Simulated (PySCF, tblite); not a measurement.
# C4H9FGeSi: geometry, infrared bands and NMR shifts

Wanted: the infrared bands and NMR shifts of C4H9FGeSi (`FCC1=[C]([SiH3])[GeH2][CH2]1`), by calculation.

Programs: tblite 0.8.0 and PySCF 2.14.0, with density-fitted response routines of our own. Each step states its level of theory. These are calculated values for one molecule in the gas phase, unless marked as measured. Atoms count from 0, in the outputs and in this text.

## (1) Starting geometry

16 atoms, charge 0, multiplicity 1; geometry from: force field or distance geometry start.

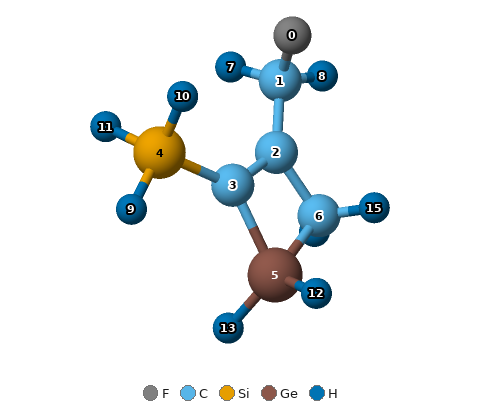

As it starts; fluorine grey, carbon blue, silicon amber, germanium brown, hydrogen blue, atoms numbered.

## (2) Optimising the geometry with GFN2-xTB

What the job is given:

```
{"job": {"kind": "relax", "xc": "GFN2-xTB", "basis": "xTB"}, "charge": 0, "multiplicity": 1}
F     -1.327100    -2.061900     1.210000
C     -1.624200    -1.346000     0.049000
C     -0.768500    -0.122400     0.011800
C      0.602300     0.087500    -0.040000
Si     2.021400    -1.096000    -0.030700
Ge     0.539200     2.012000    -0.079900
C     -1.134600     1.341000    -0.027900
H     -1.396900    -1.978800    -0.822400
H     -2.688300    -1.074300     0.056300
H      3.277800    -0.338600    -0.084600
H      1.980800    -1.911200     1.183100
H      1.919100    -1.972600    -1.213600
H      1.010800     2.647700     1.266100
H      0.960700     2.579700    -1.461800
H     -1.709300     1.599900    -0.940300
H     -1.670800     1.642900     0.913700
```

On the command line:

```sh
$ OMP_NUM_THREADS=1 python probes_run.py task.json out
```

One launch serves the whole session: the jobs run in the order shown.

The program printed:

```text
step      E/eV     max force
  0    -582.96288    6.174
  1    -583.55767    1.420
  2    -583.66788    1.050
  3    -583.81344    0.818
  4    -583.88831    0.615
  5    -583.94305    0.486
  6    -583.97873    0.494
  7    -584.01097    0.660
  8    -584.03081    0.502
  9    -584.04458    0.325
 10    -584.05648    0.300
 11    -584.06671    0.323
 12    -584.07354    0.305
 13    -584.07767    0.172
 14    -584.08046    0.152
 15    -584.08251    0.153
 16    -584.08418    0.119
 17    -584.08571    0.102
 18    -584.08755    0.130
 19    -584.08994    0.203
 20    -584.09255    0.203
 21    -584.09489    0.123
 22    -584.09700    0.110
 23    -584.09925    0.126
 24    -584.10192    0.185
 25    -584.10482    0.170
 26    -584.10735    0.135
 27    -584.10931    0.108
 28    -584.11106    0.104
 29    -584.11271    0.112
 30    -584.11403    0.086
 31    -584.11499    0.072
 32    -584.11572    0.079
 33    -584.11633    0.071
 34    -584.11683    0.045
 35    -584.11722    0.051
 36    -584.11756    0.061
 37    -584.11788    0.067
 38    -584.11825    0.063
 39    -584.11869    0.060
 40    -584.11909    0.055
 41    -584.11933    0.039
 42    -584.11943    0.026
 43    -584.11948    0.025
 44    -584.11956    0.028
 45    -584.11969    0.041
 46    -584.11985    0.042
 47    -584.12000    0.028
 48    -584.12008    0.021
 49    -584.12013    0.021
 50    -584.12018    0.021
 51    -584.12025    0.026
 52    -584.12033    0.029
 53    -584.12043    0.028
 54    -584.12055    0.029
 55    -584.12070    0.035
 56    -584.12087    0.039
 57    -584.12109    0.046
 58    -584.12138    0.057
 59    -584.12178    0.068
 60    -584.12230    0.082
 61    -584.12296    0.093
 62    -584.12387    0.099
 63    -584.12517    0.100
 64    -584.12684    0.128
 65    -584.12850    0.105
 66    -584.12520    0.350
 67    -584.12975    0.215
 68    -584.13078    0.075
 69    -584.13212    0.087
 70    -584.12420    0.629
 71    -584.13484    0.101
 72    -584.13680    0.090
 73    -584.13306    0.610
 74    -584.14186    0.071
 75    -584.14413    0.057
 76    -584.14313    0.356
 77    -584.14693    0.058
 78    -584.14767    0.071
 79    -584.14877    0.128
 80    -584.14939    0.090
 81    -584.15065    0.050
 82    -584.15112    0.051
 83    -584.15165    0.052
 84    -584.15206    0.045
 85    -584.15256    0.053
 86    -584.15294    0.054
 87    -584.15329    0.043
 88    -584.15376    0.055
 89    -584.15440    0.059
 90    -584.15502    0.051
 91    -584.15548    0.058
 92    -584.15575    0.041
 93    -584.15605    0.036
 94    -584.15648    0.038
 95    -584.15685    0.048
 96    -584.15725    0.046
 97    -584.15758    0.035
 98    -584.15791    0.031
 99    -584.15821    0.034
100    -584.15845    0.043
101    -584.15863    0.028
102    -584.15874    0.019
103    -584.15882    0.023
104    -584.15890    0.022
105    -584.15902    0.030
106    -584.15915    0.025
107    -584.15927    0.024
108    -584.15935    0.020
109    -584.15943    0.021
110    -584.15955    0.024
111    -584.15973    0.033
112    -584.15991    0.033
113    -584.16006    0.026
114    -584.16017    0.025
115    -584.16031    0.028
116    -584.16051    0.034
117    -584.16076    0.037
118    -584.16103    0.043
119    -584.16128    0.047
120    -584.16155    0.043
121    -584.16192    0.041
122    -584.16236    0.042
123    -584.16280    0.038
124    -584.16317    0.034
125    -584.16352    0.047
126    -584.16386    0.052
127    -584.16425    0.083
128    -584.16464    0.049
129    -584.16498    0.068
130    -584.16520    0.062
131    -584.16529    0.025
132    -584.16542    0.033
133    -584.16548    0.038
134    -584.16562    0.043
135    -584.16584    0.044
136    -584.16623    0.050
137    -584.16669    0.046
138    -584.16697    0.040
139    -584.16692    0.056
140    -584.16714    0.018
141    -584.16718    0.018
142    -584.16733    0.024
143    -584.16740    0.021
144    -584.16748    0.022
145    -584.16755    0.016
146    -584.16761    0.013
147    -584.16764    0.013
148    -584.16766    0.012
149    -584.16767    0.011
150    -584.16770    0.008
```

Step by step: (not every step is listed)

```csv
step,energy from step 0 (eV),largest force (eV/Å)
0,0.0000,6.1740
1,-0.5948,1.4202
2,-0.7050,1.0498
3,-0.8506,0.8177
4,-0.9254,0.6152
5,-0.9802,0.4865
6,-1.0159,0.4936
7,-1.0481,0.6596
8,-1.0679,0.5016
21,-1.1320,0.1234
34,-1.1540,0.0450
47,-1.1571,0.0284
60,-1.1594,0.0823
73,-1.1702,0.6096
86,-1.1901,0.0539
99,-1.1953,0.0340
112,-1.1970,0.0334
125,-1.2006,0.0470
138,-1.2041,0.0396
145,-1.2047,0.0165
146,-1.2047,0.0132
147,-1.2048,0.0127
148,-1.2048,0.0120
149,-1.2048,0.0108
150,-1.2048,0.0081
```

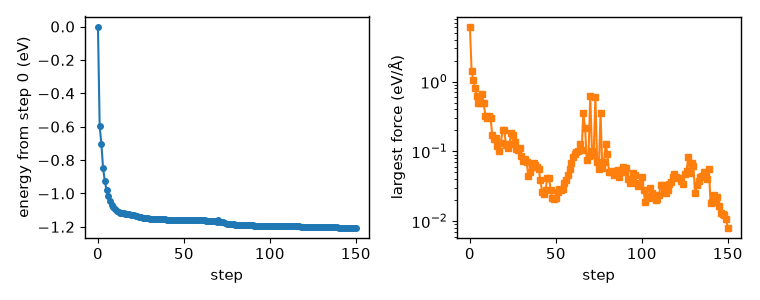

Energy and force, step by step.

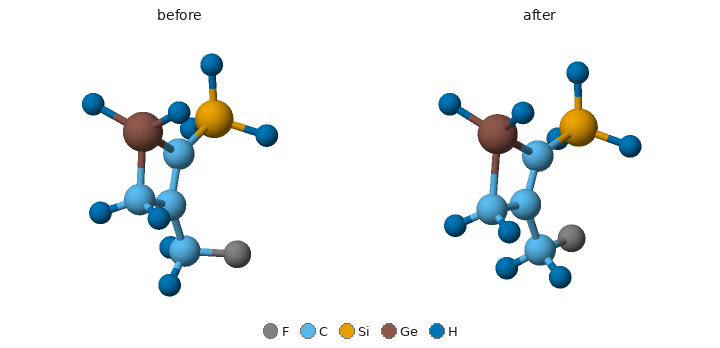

Before and after, at one scale.

Distances of close pairs at the start and the end, largest changes first:

```csv
bond,before (Å),after (Å),change (Å)
Ge5–C6,1.804,2.007,+0.203
C3–Ge5,1.926,1.976,+0.050
Ge5–H12,1.561,1.513,-0.048
C2–C3,1.388,1.342,-0.046
Ge5–H13,1.552,1.513,-0.040
C6–H15,1.125,1.090,-0.034
C3–Si4,1.848,1.882,+0.034
F0–C1,1.396,1.374,-0.022
```

The end geometry stands in the next job.

## (3) Harmonic vibrations with GFN2-xTB

What the job is given:

```
{"job": {"kind": "ir", "xc": "GFN2-xTB", "basis": "xTB"}, "charge": 0, "multiplicity": 1}
F     -0.747725    -2.397115     0.143589
C     -1.498947    -1.252919     0.025292
C     -0.657481    -0.023696    -0.016037
C      0.679492     0.090163     0.014405
Si     1.986894    -1.257033     0.141442
Ge     0.580057     2.059334    -0.121230
C     -1.294361     1.341501    -0.106665
H     -2.087806    -1.351804    -0.896650
H     -2.182363    -1.229427     0.884523
H      3.284693    -0.570551     0.084934
H      1.846512    -1.948790     1.422656
H      1.867715    -2.177198    -0.988346
H      1.000505     2.940435     1.035301
H      1.036923     2.744614    -1.389873
H     -1.903030     1.469957    -1.001970
H     -1.918675     1.571474     0.757219
```

The program printed:

```text
mode    cm-1     km/mol
  1      42.9      5.40
  2     118.7      1.83
  3     120.2      2.36
  4     135.3      2.00
  5     186.5      5.12
  6     188.3      1.23
  7     300.1     10.54
  8     362.9     23.19
  9     398.4      0.16
 10     416.1      6.04
 11     493.9      0.61
 12     519.5      1.70
 13     543.9    129.67
 14     551.9     89.29
 15     567.1    128.35
 16     619.2     66.97
 17     720.1     39.71
 18     765.5    252.83
 19     787.1    294.34
 20     797.1    177.49
 21     820.1    272.89
 22     858.9    135.43
 23     921.1      0.35
 24    1005.0     63.12
 25    1033.0     43.38
 26    1056.6      6.00
 27    1104.0      6.42
 28    1198.1      2.56
 29    1210.5     13.90
 30    1320.1      2.62
 31    1425.1      2.94
 32    1437.4      3.35
 33    1637.1     66.19
 34    1856.9    333.76
 35    1940.0    554.74
 36    2210.1    320.50
 37    2262.3    231.77
 38    2270.5    344.72
 39    2895.3     20.73
 40    2913.1     30.41
 41    2950.8     40.15
 42    2967.9     49.61
```

The strongest bands and the atoms that carry them (share of the mass-weighted mode):

```csv
cm⁻¹,km/mol,atoms
766,252.8,"H10 48 %, H11 44 %"
787,294.3,"H10 33 %, H9 32 %, H11 15 %"
820,272.9,"H13 38 %, H12 37 %"
1857,333.8,"H12 54 %, H13 45 %"
1940,554.7,"H13 54 %, H12 45 %"
2210,320.5,H9 97 %
2262,231.8,H10 91 %
2270,344.7,H11 91 %
```

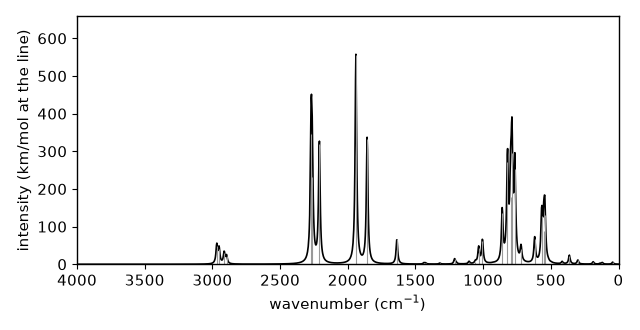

The infrared spectrum from these modes, unscaled. Lines are broadened to a width of 14 cm⁻¹ (Lorentzian).

## (4) Shielding tensors: PBE0/pcSseg-1

Settings changed since step 3:

```diff
@@ -1,2 +1,2 @@
-{"job": {"kind": "ir", "xc": "GFN2-xTB", "basis": "xTB"}, "charge": 0, "multiplicity": 1}
+{"job": {"kind": "nmr", "xc": "PBE0", "basis": "pcSseg-1"}, "charge": 0, "multiplicity": 1}
 F     -0.747725    -2.397115     0.143589
```

Method: GIAO PBE0/pcSseg-1 NMR shielding, non-relativistic, gas phase.

The program printed:

```text
coarse grid: 62096 points
cycle   1  E = -2623.0903226132  dE =  4.349e-02  |g| = 9.982e-01  |ddm| = 3.791e+00
cycle   2  E = -2623.0029789545  dE =  8.734e-02  |g| = 1.159e+00  |ddm| = 1.382e+00
cycle   3  E = -2623.1857653662  dE = -1.828e-01  |g| = 1.652e-01  |ddm| = 9.780e-01
cycle   4  E = -2623.1904728542  dE = -4.707e-03  |g| = 8.364e-02  |ddm| = 2.052e-01
cycle   5  E = -2623.1919404395  dE = -1.468e-03  |g| = 1.791e-02  |ddm| = 9.140e-02
cycle   6  E = -2623.1920207332  dE = -8.029e-05  |g| = 4.241e-03  |ddm| = 2.061e-02
cycle   7  E = -2623.1920240897  dE = -3.356e-06  |g| = 7.744e-04  |ddm| = 4.675e-03
final grid: 129752 points
cycle   8  E = -2623.1920204298  dE = -6.567e-10  |g| = 9.283e-04  |ddm| = 2.716e-03
cycle   9  E = -2623.1920202634  dE =  1.664e-07  |g| = 1.277e-03  |ddm| = 2.653e-03
cycle  10  E = -2623.1920206289  dE = -3.655e-07  |g| = 1.139e-04  |ddm| = 1.478e-03
cycle  11  E = -2623.1920206322  dE = -3.291e-09  |g| = 3.581e-05  |ddm| = 1.466e-04
cycle  12  E = -2623.1920206325  dE = -2.310e-10  |g| = 7.171e-06  |ddm| = 3.520e-05
converged SCF energy = -2623.1920206325

GIAO shielding tensors (ppm)
atom      isotropic    diamagn.    paramagn.     s11        s22        s33       span
  0 F      428.366     474.041     -45.675    406.274    412.216    466.608     60.334
  1 C       97.402     240.288    -142.885     65.784     77.906    148.517     82.733
  2 C        8.242     265.408    -257.166   -110.595     11.743    123.577    234.172
  3 C       45.280     256.826    -211.546    -47.108     31.145    151.804    198.912
  4 Si     432.074     881.097    -449.022    400.980    434.098    461.144     60.164
  5 Ge    1470.284    2755.700   -1285.416   1374.594   1481.661   1554.596    180.002
  6 C      163.755     252.653     -88.898    151.213    153.226    186.826     35.613
  7 H       26.358      28.129      -1.771     22.327     26.976     29.772      7.444
  8 H       26.383      28.135      -1.752     22.252     27.038     29.858      7.606
  9 H       27.859      29.298      -1.439     24.068     27.077     32.431      8.362
 10 H       27.304      29.471      -2.168     23.914     26.110     31.888      7.974
 11 H       27.291      29.513      -2.222     23.775     26.284     31.815      8.040
 12 H       26.616      28.789      -2.173     20.900     21.412     37.537     16.637
 13 H       26.646      28.863      -2.217     20.908     21.512     37.518     16.610
 14 H       29.731      30.783      -1.053     26.091     27.499     35.602      9.510
 15 H       29.698      30.765      -1.066     26.132     27.439     35.524      9.392
```

Wall time 78 s (1 thread of Arm Neoverse N1, shared host); peak memory 1 GiB.

The references, computed at this level on geometries of the same kind, shield at (ppm): 1H TMS 31.72, 13C TMS 186.9, 29Si TMS 349.2, 19F CFCl3 170.9, 73Ge GeMe4 1331. Their shielding less the atom's gives the shift. The references are single molecules in the gas phase, so shifts against H2O, NH3, PH3, H3PO4 or CFCl3 are not on the usual liquid scales and can be off by tens of ppm. Atoms listed in one row are averaged.

```csv
atoms,environment,σ (ppm),δ (ppm)
C2,fully substituted alkene carbon,8.2,178.7
C3,fully substituted alkene carbon,45.3,141.6
C1,allylic sp3 CH2 bonded to F,97.4,89.5
C6,allylic sp3 CH2 bonded to Ge,163.8,23.2
"H7, H8",hydrogen on an allylic sp3 CH2 bonded to F,26.37,5.35
"H12, H13","hydrogen on a germanium bonded to 2 C, in a 4-membered ring",26.63,5.09
"H9, H10, H11",hydrogen on a silicon bonded to C,27.48,4.23
"H14, H15",hydrogen on an allylic sp3 CH2 bonded to Ge,29.71,2.00
F0,fluorine on an sp3 carbon,428.4,-257.4
Si4,"silicon bonded to C, 3 H",432.1,-82.9
Ge5,"germanium bonded to 2 C, 2 H, in a 4-membered ring",1470,-139
```

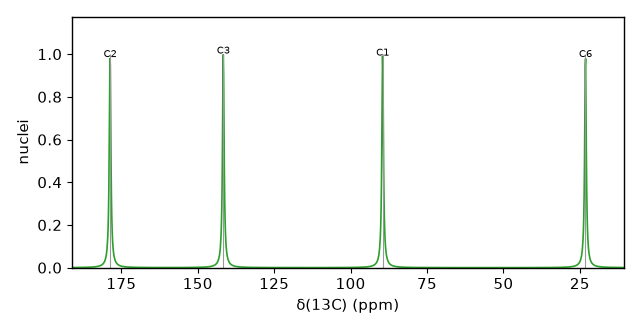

13C lines at the computed shifts, without couplings. Lines are broadened to a width of 0.62 ppm (Lorentzian).

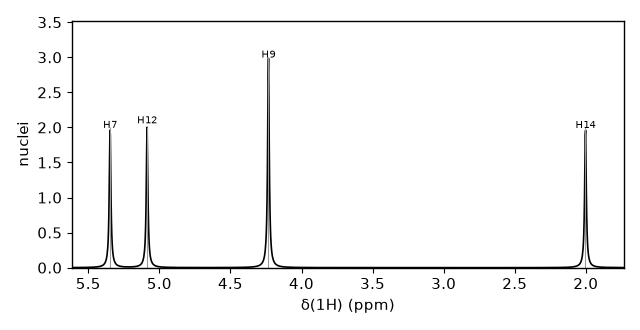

1H lines at the computed shifts, without couplings. Lines are broadened to a width of 0.01 ppm (Lorentzian).

The run also stored atomic charges by several schemes (e):

```csv
atoms,Mulliken,IAO,Hirshfeld,ESP fit
F0,-0.33,-0.32,-0.09,-0.20
C1,0.32,0.03,0.03,-0.06
C2,-0.29,0.03,0.00,0.33
C3,-0.61,-0.52,-0.19,-0.42
Si4,0.56,0.60,0.28,0.34
Ge5,0.53,0.63,0.34,0.50
C6,-0.40,-0.51,-0.16,-0.63
```

Hirshfeld charges:

F0 -0.09; C1 0.03; C2 0.00; C3 -0.19; Si4 0.28; Ge5 0.34; C6 -0.16; H7 0.05; H8 0.05; H9 -0.09; H10 -0.08; H11 -0.08; H12 -0.07; H13 -0.07; H14 0.03; H15 0.03

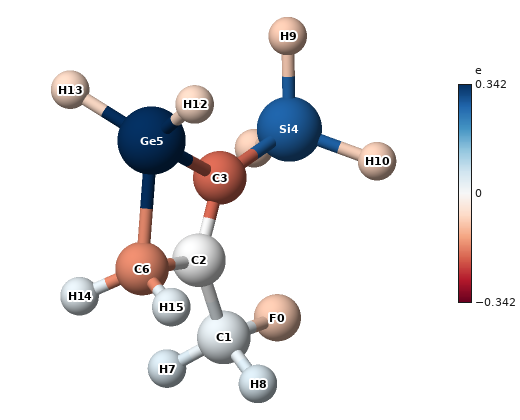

Hirshfeld charges, as colours on the atoms.

Mayer bond orders: F0–C1 0.88, C1–C2 1.01, C2–C3 1.72, C3–Si4 0.90, C3–Ge5 0.90, Ge5–C6 0.92, C6–C2 0.98.

Ring of atoms C2, C3, Ge5, C6: NICS(0) 2.7, NICS(1) -2.0, NICS(1)zz 4.6 ppm (means of both faces).

The fields below are evaluated on a grid from the run's orbitals.

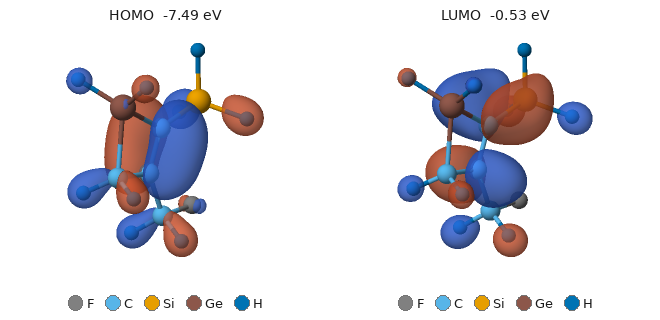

Frontier orbitals at PBE0/pcSseg-1; each surface holds 70 % of the orbital's density, blue and red mark the sign.

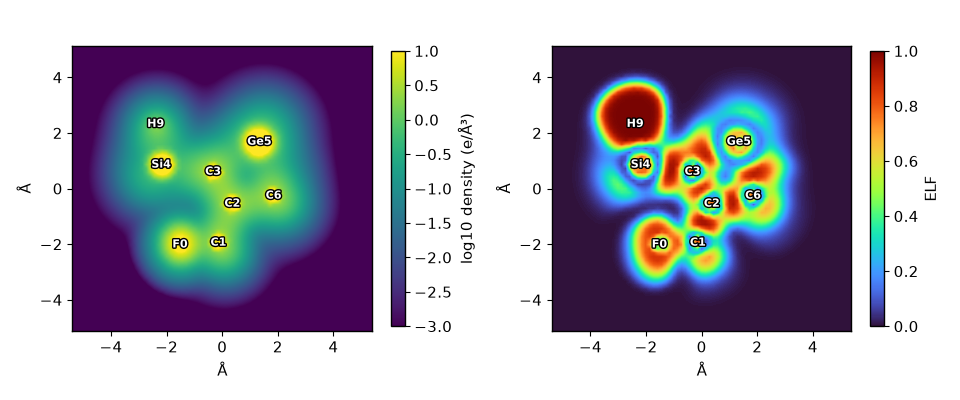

Density (left) and ELF (right) in a plane through or near 8 of the atoms.

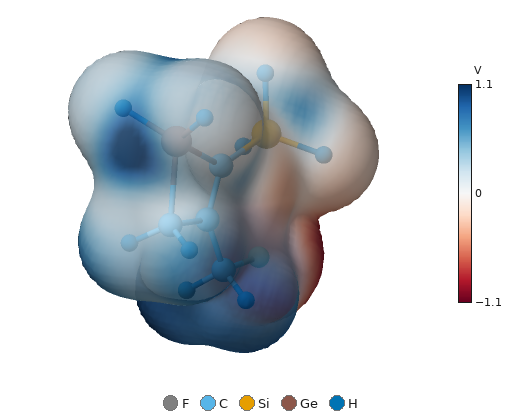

The potential that a unit positive charge feels on the 0.002 e/bohr³ surface, from -0.94 V near F0 to 1.10 V near Ge5.

## (5) What came out

| quantity | value |
| --- | --- |
| strongest single infrared mode (GFN2-xTB) | 1940 cm⁻¹, 555 km/mol |
| zero-point energy (GFN2-xTB) | 65.7 kcal/mol |
| 13C shifts against TMS (PBE0/pcSseg-1) | 178.7, 141.6, 89.5, 23.2 ppm |
| 1H shifts against TMS (PBE0/pcSseg-1, means over atoms taken as alike) | 5.35, 5.09, 4.23, 2.00 ppm |
| 19F shifts against CFCl3 (PBE0/pcSseg-1) | -257.4 ppm |
| 29Si shifts against TMS (PBE0/pcSseg-1) | -82.9 ppm |
| 73Ge shifts against GeMe4 (PBE0/pcSseg-1) | -139 ppm |
| surface potential, least and greatest | -0.94 V and 1.10 V |

What this shows: The optimisation took 150 steps and gained 1.205 eV; among the close pairs (by a distance rule), Ge5–C6 changed most, from 1.804 to 2.007 Å. All 42 modes are real, so the xTB geometry is a minimum. The strongest single mode, at 1940 cm⁻¹, moves mainly H13 and H12. GFN2-xTB is a fitted tight-binding method: band positions and strengths are rough. Its intensities can rank the bands wrongly. The most deshielded hydrogen is H7, H8 (mean) (hydrogen on an allylic sp3 CH2 bonded to F), at 5.35 ppm: its carbon carries F, hence the downfield position. At PBE0/pcSseg-1: The widest tensor belongs to C2: span 234 ppm, with a paramagnetic part of -257 ppm. By nearest atom (PBE0/pcSseg-1), the HOMO sits on C3 38 %; C2 28 % and the LUMO on C2, C3 about 31 % each. Spin-orbit coupling is left out, which matters for shieldings and couplings at and beside the heavy atoms.
